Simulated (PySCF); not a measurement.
# C₁₄H₁₄O₄S₂: NMR shifts, electronic excitations, part 2 of 2

PySCF 2.14.0. Atoms count from 0. Earlier steps stand in the parts before.

## (5) NMR shifts: GIAO PBE0/pcSseg-1 in chloroform

Job settings and geometry (Å):

```
{"job": {"kind": "nmr", "xc": "PBE0", "basis": "pcSseg-1", "pop": false, "solvent": "chloroform"}, "charge": 0, "multiplicity": 1}
C      6.199430     0.580576     0.201041
C      4.726290     0.418900     0.426283
C      3.900223     1.541217     0.582345
C      2.537447     1.403800     0.813149
C      2.003539     0.117990     0.893087
S      0.261609    -0.067344     1.047990
O     -0.074124    -1.427230     1.457938
O     -0.329422     1.104232     1.684780
S     -0.263045     0.080531    -1.112855
O      0.331589    -1.088840    -1.750364
O      0.068738     1.441706    -1.521726
C     -2.004365    -0.110932    -0.958833
C     -2.533603    -1.398863    -0.881743
C     -3.896061    -1.541044    -0.652204
C     -4.726374    -0.422076    -0.494574
C     -6.199077    -0.589742    -0.270884
C     -4.156243     0.856578    -0.569070
C     -2.795668     1.024528    -0.793897
C      2.790620    -1.020668     0.729809
C      4.151545    -0.857518     0.503769
H      6.735406     0.616200     1.164246
H      6.614043    -0.259332    -0.373983
H      6.425375     1.513595    -0.334252
H      4.334373     2.541839     0.514153
H      1.884767     2.270980     0.925827
H     -1.877867    -2.263560    -0.995682
H     -4.326809    -2.543289    -0.586273
H     -6.421681    -1.523541     0.264470
H     -6.733812    -0.628039    -1.234676
H     -6.617849     0.248598     0.303388
H     -4.791269     1.736597    -0.439853
H     -2.338053     2.014054    -0.841033
H      2.329651    -2.008527     0.779079
H      4.783436    -1.739979     0.375793
```

Level: GIAO PBE0/pcSseg-1 NMR shielding, non-relativistic, IEF-PCM chloroform.

Output:

```text
start: PBE on a coarse grid of 29994 points
cycle   1  E = -1636.7766901896  dE =  4.095e+00  |g| = 1.869e+00  |ddm| = 6.405e+00
cycle   2  E = -1632.7247116855  dE =  4.052e+00  |g| = 4.939e+00  |ddm| = 7.726e+00
cycle   3  E = -1637.3461425742  dE = -4.621e+00  |g| = 5.824e-01  |ddm| = 6.701e+00
cycle   4  E = -1637.4020155639  dE = -5.587e-02  |g| = 3.825e-01  |ddm| = 1.083e+00
cycle   5  E = -1637.4359642579  dE = -3.395e-02  |g| = 1.479e-01  |ddm| = 4.586e-01
cycle   6  E = -1637.4415382576  dE = -5.574e-03  |g| = 2.963e-02  |ddm| = 1.633e-01
cycle   7  E = -1637.4417444974  dE = -2.062e-04  |g| = 1.111e-02  |ddm| = 4.049e-02
cycle   8  E = -1637.4417680792  dE = -2.358e-05  |g| = 2.642e-03  |ddm| = 1.147e-02
final grid: 272382 points
cycle   9  E = -1637.7299471320  dE = -1.276e-02  |g| = 1.052e-01  |ddm| = 6.264e-01
cycle  10  E = -1637.7250310351  dE =  4.916e-03  |g| = 1.930e-01  |ddm| = 2.897e-01
cycle  11  E = -1637.7322162262  dE = -7.185e-03  |g| = 1.969e-02  |ddm| = 1.980e-01
cycle  12  E = -1637.7322971814  dE = -8.096e-05  |g| = 5.236e-03  |ddm| = 2.261e-02
cycle  13  E = -1637.7323035828  dE = -6.401e-06  |g| = 2.325e-03  |ddm| = 7.452e-03
cycle  14  E = -1637.7323052658  dE = -1.683e-06  |g| = 5.441e-04  |ddm| = 2.655e-03
cycle  15  E = -1637.7323042619  dE =  1.004e-06  |g| = 1.658e-04  |ddm| = 6.301e-04
cycle  16  E = -1637.7323028626  dE =  1.399e-06  |g| = 6.101e-05  |ddm| = 2.128e-04
converged SCF energy = -1637.7323028626

GIAO shielding tensors (ppm)
atom      isotropic    diamagn.    paramagn.     s11        s22        s33       span
  0 C      160.825     236.547     -75.722    142.127    153.053    187.294     45.167
  1 C       28.724     266.757    -238.032    -75.387    -13.835    175.395    250.782
  2 C       48.413     255.919    -207.506    -54.022     35.548    163.713    217.735
  3 C       47.377     251.554    -204.177    -57.677     24.134    175.673    233.350
  4 C       53.927     274.890    -220.963    -21.631     55.244    128.168    149.799
  5 S      147.440    1060.845    -913.405      8.272    142.184    291.865    283.593
  6 O      130.156     406.185    -276.029     90.209    121.094    179.165     88.956
  7 O      126.396     406.225    -279.828     89.166    120.054    169.969     80.804
  8 S      147.439    1060.802    -913.363      8.266    142.199    291.853    283.588
  9 O      126.370     406.134    -279.764     88.975    120.125    170.008     81.033
 10 O      130.164     406.040    -275.876     90.385    121.027    179.081     88.696
 11 C       53.931     274.831    -220.899    -21.620     55.236    128.178    149.797
 12 C       47.344     251.479    -204.135    -57.749     24.120    175.660    233.409
 13 C       48.427     255.874    -207.447    -53.985     35.536    163.729    217.713
 14 C       28.726     266.717    -237.991    -75.386    -13.831    175.395    250.781
 15 C      160.825     236.556     -75.730    142.128    153.054    187.294     45.166
 16 C       48.441     255.765    -207.324    -53.914     35.762    163.476    217.390
 17 C       47.328     251.183    -203.855    -57.956     24.041    175.899    233.855
 18 C       47.300     251.260    -203.960    -58.016     24.024    175.892    233.908
 19 C       48.449     255.816    -207.367    -53.891     35.749    163.490    217.381
 20 H       28.389      20.373       8.015     25.062     25.293     34.810      9.748
 21 H       28.695      23.806       4.889     23.548     28.190     34.348     10.800
 22 H       28.677      23.834       4.844     23.536     28.177     34.319     10.783
 23 H       23.434      33.100      -9.666     19.171     23.276     27.856      8.684
 24 H       23.145      34.560     -11.414     18.744     21.792     28.900     10.156
 25 H       23.145      34.517     -11.372     18.745     21.785     28.904     10.159
 26 H       23.436      33.082      -9.646     19.169     23.278     27.862      8.693
 27 H       28.676      23.882       4.794     23.535     28.175     34.318     10.783
 28 H       28.389      20.298       8.091     25.059     25.296     34.810      9.751
 29 H       28.697      23.846       4.850     23.549     28.191     34.350     10.800
 30 H       23.433      32.910      -9.476     19.167     23.337     27.795      8.628
 31 H       23.125      34.433     -11.308     18.561     21.895     28.918     10.356
 32 H       23.124      34.491     -11.367     18.562     21.890     28.919     10.357
 33 H       23.435      32.947      -9.513     19.165     23.338     27.800      8.635
```

Wall time 48 s (4 threads of Arm Neoverse N1, shared host); peak memory 2.2 GiB.

## (6) Electronic excitations: TDDFT CAM-B3LYP/def2-SVPD

Settings changed since step 5:

```diff
@@ -1,2 +1,2 @@
-{"job": {"kind": "nmr", "xc": "PBE0", "basis": "pcSseg-1", "pop": false, "solvent": "chloroform"}, "charge": 0, "multiplicity": 1}
+{"job": {"kind": "uv", "xc": "CAM-B3LYP", "grid": 1, "kgrid": 1, "vcut": null, "nstates": 8, "ntriplets": 3, "tda": false, "delta": ["ip_vertical", "ea_vertical"], "pop": false, "basis": "def2-SVPD"}, "charge": 0, "multiplicity": 1}
 C      6.199430     0.580576     0.201041
```

With the program's defaults for keys left out, this is: TDDFT CAM-B3LYP/def2-SVPD, vertical, gas phase, core orbitals frozen in the response.

Output:

```text
nearly dependent basis: matrix products in double precision
start: PBE on a coarse grid of 29994 points
cycle   1  E = -1636.0352902639  dE =  3.930e+00  |g| = 1.769e+00  |ddm| = 2.535e+01
cycle   2  E = -1631.7968587590  dE =  4.238e+00  |g| = 4.944e+00  |ddm| = 2.226e+01
cycle   3  E = -1636.5628123737  dE = -4.766e+00  |g| = 6.134e-01  |ddm| = 2.172e+01
cycle   4  E = -1636.6213642053  dE = -5.855e-02  |g| = 4.254e-01  |ddm| = 4.837e+00
cycle   5  E = -1636.6646108183  dE = -4.325e-02  |g| = 1.770e-01  |ddm| = 1.666e+00
cycle   6  E = -1636.6731716536  dE = -8.561e-03  |g| = 3.001e-02  |ddm| = 6.985e-01
cycle   7  E = -1636.6733696356  dE = -1.980e-04  |g| = 1.257e-02  |ddm| = 2.074e-01
cycle   8  E = -1636.6734032281  dE = -3.359e-05  |g| = 4.553e-03  |ddm| = 5.070e-02
final grid: 129563 points
cycle   9  E = -1637.8662373109  dE = -1.426e-02  |g| = 1.536e-01  |ddm| = 3.607e+00
cycle  10  E = -1637.8598679609  dE =  6.369e-03  |g| = 2.415e-01  |ddm| = 1.207e+00
cycle  11  E = -1637.8708254259  dE = -1.096e-02  |g| = 1.580e-02  |ddm| = 7.423e-01
cycle  12  E = -1637.8708735391  dE = -4.811e-05  |g| = 8.852e-03  |ddm| = 8.049e-02
cycle  13  E = -1637.8708930402  dE = -1.950e-05  |g| = 2.414e-03  |ddm| = 3.504e-02
cycle  14  E = -1637.8708945283  dE = -1.488e-06  |g| = 6.538e-04  |ddm| = 1.101e-02
cycle  15  E = -1637.8708946144  dE = -8.610e-08  |g| = 4.536e-04  |ddm| = 2.893e-03
cycle  16  E = -1637.8708946667  dE = -5.235e-08  |g| = 1.097e-04  |ddm| = 1.811e-03
cycle  17  E = -1637.8708946706  dE = -3.820e-09  |g| = 2.967e-05  |ddm| = 5.773e-04
converged SCF energy = -1637.8708946706
Vertical ionisation energy (delta-SCF) = 9.1666 eV   <S^2> = 0.768
Vertical electron affinity (delta-SCF) = 0.6595 eV   <S^2> = 0.783

Static polarisability (au): isotropic 227.153, principal 151.394 196.734 333.331

Singlet excitations
state   eV       nm        f      main configurations
  1   5.0554    245.3   0.64802   H->L 0.78, H-2->L 0.14
  2   5.1692    239.9   0.00001   H-1->L 0.51, H-3->L+1 0.17, H->L+2 0.15
  3   5.1849    239.1   0.02270   H-3->L 0.48, H-1->L+1 0.18, H->L+3 0.15
  4   5.4756    226.4   0.27614   H-2->L 0.73, H->L 0.11
  5   5.7216    216.7   0.00000   H-4->L 0.63, H->L+1 0.14
  6   6.1546    201.4   0.00000   H->L+1 0.44, H-2->L+1 0.43
  7   6.3495    195.3   0.00143   H-5->L 0.77, H-5->L+4 0.12
  8   6.3789    194.4   0.00000   H-1->L 0.40, H->L+2 0.28, H-4->L+3 0.15

Triplet excitations (Tamm-Dancoff, eV): 3.8423 3.9587 4.3396
```

Wall time 9.4 min (4 threads of Arm Neoverse N1, shared host); peak memory 3.5 GiB.

Frontier orbitals and where they lie:

```csv
orbital,eV,atoms
HOMO−4,-9.30,"C1 11 %, C14 11 %, C4 10 %"
HOMO−3,-9.20,"C13 11 %, C2 11 %, C17 10 %"
HOMO−2,-9.17,"O7 13 %, O10 13 %, O9 13 %"
HOMO−1,-9.16,"C12 10 %, C2 10 %, C16 10 %"
HOMO,-8.75,"C4 10 %, C11 10 %, C1 8 %"
LUMO,-1.04,"S5 11 %, S8 11 %, C1 8 %"
LUMO+1,-0.09,"C11 10 %, C4 10 %, C14 10 %"
LUMO+2,0.19,"C2 9 %, C18 9 %, C13 9 %"
LUMO+3,0.22,"C13 9 %, C17 9 %, C2 9 %"
```

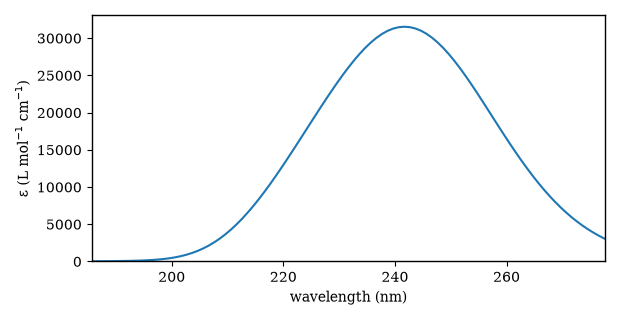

Absorption spectrum: each of the 8 states is a Gaussian band of 0.4 eV half-width at 1/e. Beyond the last state computed it falls off for lack of states.

Ground-state properties from the same run:

```csv
property,computed
dipole moment (D),0.02
polarisability (Å³),33.66
HOMO–LUMO gap (eV),7.71
−ε(HOMO) (eV),8.75
```

## (7) Electronic excitations: TDA PBE0/def2-TZVP

Settings changed since step 6:

```diff
@@ -1,2 +1,2 @@
-{"job": {"kind": "uv", "xc": "CAM-B3LYP", "grid": 1, "kgrid": 1, "vcut": null, "nstates": 8, "ntriplets": 3, "tda": false, "delta": ["ip_vertical", "ea_vertical"], "pop": false, "basis": "def2-SVPD"}, "charge": 0, "multiplicity": 1}
+{"job": {"kind": "uv", "xc": "PBE0", "grid": 1, "kgrid": 1, "vcut": 2.5, "nstates": 6, "ntriplets": 3, "tda": true, "delta": [], "pop": false, "basis": "def2-TZVP"}, "charge": 0, "multiplicity": 1}
 C      6.199430     0.580576     0.201041
```

With the program's defaults for keys left out, this is: TDA PBE0/def2-TZVP, vertical, gas phase, core orbitals frozen in the response, virtual orbitals cut by energy.

Output:

```text
nearly dependent basis: matrix products in double precision
start: PBE on a coarse grid of 29994 points
cycle   1  E = -1637.5703615769  dE =  3.964e+00  |g| = 1.874e+00  |ddm| = 6.340e+00
cycle   2  E = -1632.9288195957  dE =  4.642e+00  |g| = 5.331e+00  |ddm| = 9.967e+00
cycle   3  E = -1638.0911238327  dE = -5.162e+00  |g| = 6.969e-01  |ddm| = 7.878e+00
cycle   4  E = -1638.1647233144  dE = -7.360e-02  |g| = 4.724e-01  |ddm| = 1.670e+00
cycle   5  E = -1638.2146970164  dE = -4.997e-02  |g| = 2.133e-01  |ddm| = 5.171e-01
cycle   6  E = -1638.2264640539  dE = -1.177e-02  |g| = 3.600e-02  |ddm| = 2.185e-01
cycle   7  E = -1638.2267232854  dE = -2.592e-04  |g| = 1.641e-02  |ddm| = 5.943e-02
cycle   8  E = -1638.2267805094  dE = -5.722e-05  |g| = 4.186e-03  |ddm| = 2.592e-02
final grid: 129563 points
cycle   9  E = -1638.2741940379  dE = -1.443e-02  |g| = 1.068e-01  |ddm| = 8.286e-01
cycle  10  E = -1638.2679433712  dE =  6.251e-03  |g| = 2.120e-01  |ddm| = 2.777e-01
cycle  11  E = -1638.2764196565  dE = -8.476e-03  |g| = 2.072e-02  |ddm| = 1.918e-01
cycle  12  E = -1638.2765034096  dE = -8.375e-05  |g| = 8.433e-03  |ddm| = 2.260e-02
cycle  13  E = -1638.2765204527  dE = -1.704e-05  |g| = 2.844e-03  |ddm| = 1.048e-02
cycle  14  E = -1638.2765224415  dE = -1.989e-06  |g| = 8.965e-04  |ddm| = 3.824e-03
cycle  15  E = -1638.2765225829  dE = -1.414e-07  |g| = 4.114e-04  |ddm| = 1.140e-03
cycle  16  E = -1638.2765226128  dE = -2.994e-08  |g| = 1.472e-04  |ddm| = 5.803e-04
cycle  17  E = -1638.2765226171  dE = -4.305e-09  |g| = 3.138e-05  |ddm| = 1.813e-04
converged SCF energy = -1638.2765226171

Static polarisability (au): isotropic 225.683, principal 141.055 193.805 342.188

Singlet excitations
state   eV       nm        f      main configurations
  1   4.6432    267.0   0.36952   H->L 0.70, H-1->L 0.26
  2   5.0166    247.1   0.00000   H-2->L 0.72, H->L+2 0.14
  3   5.0438    245.8   0.02384   H-3->L 0.69, H->L+3 0.14
  4   5.1197    242.2   0.53885   H-1->L 0.66, H->L 0.27
  5   5.3949    229.8   0.00000   H-4->L 0.55, H->L+1 0.34, H-1->L+1 0.09
  6   5.5979    221.5   0.00000   H-1->L+1 0.40, H-4->L 0.34, H->L+1 0.20

Triplet excitations (Tamm-Dancoff, eV): 3.7242 3.9007 4.2191
```

Run time: 2.6 min. Hardware: 4 threads of Arm Neoverse N1, shared host; peak memory 2.9 GiB.

## (8) Results

This closing draws on all 2 parts.

| quantity | value |
| --- | --- |
| point group | Ci |
| rotational constants (main isotopes) | 0.90, 0.15, 0.15 GHz |
| 13C shifts against TMS (PBE0/pcSseg-2, means over atoms taken as alike) | 158.4, 142.7, 138.7, 137.1, 24.3 ppm |
| 1H shifts against TMS (PBE0/pcSseg-2, means over atoms taken as alike) | 8.24, 7.62, 2.55 ppm |
| 33S shifts against CS2 (PBE0/pcSseg-2, means over atoms taken as alike) | 373 ppm |
| 17O shifts against H2O (PBE0/pcSseg-2, means over atoms taken as alike) | 207.7 ppm |
| lowest singlet (CAM-B3LYP/def2-SVPD) | 5.06 eV (245 nm), f = 0.648 |
| lowest triplet | 3.84 eV |
| vertical electron affinity (ΔSCF) | 0.66 eV |

Relaxing lowered the energy by 0.286 eV in 9 steps; the close pair that moved most is S5–S8, from 2.165 to 2.229 Å. No frequency check was run at this level, so the end point may be a saddle. At PBE0/pcSseg-2: The largest span, 321 ppm, is at S5, S8, where the paramagnetic term is -934 ppm. NICS(1)zz of -27 ppm above the planar ring from C1 marks a diatropic (aromatic) ring current. The first singlet state (HOMO→LUMO 0.78, HOMO−2→LUMO 0.14) lies at 5.06 eV and is bright. The lowest triplet lies 1.21 eV below the lowest singlet (triplets in Tamm-Dancoff, singlets in full TDDFT).
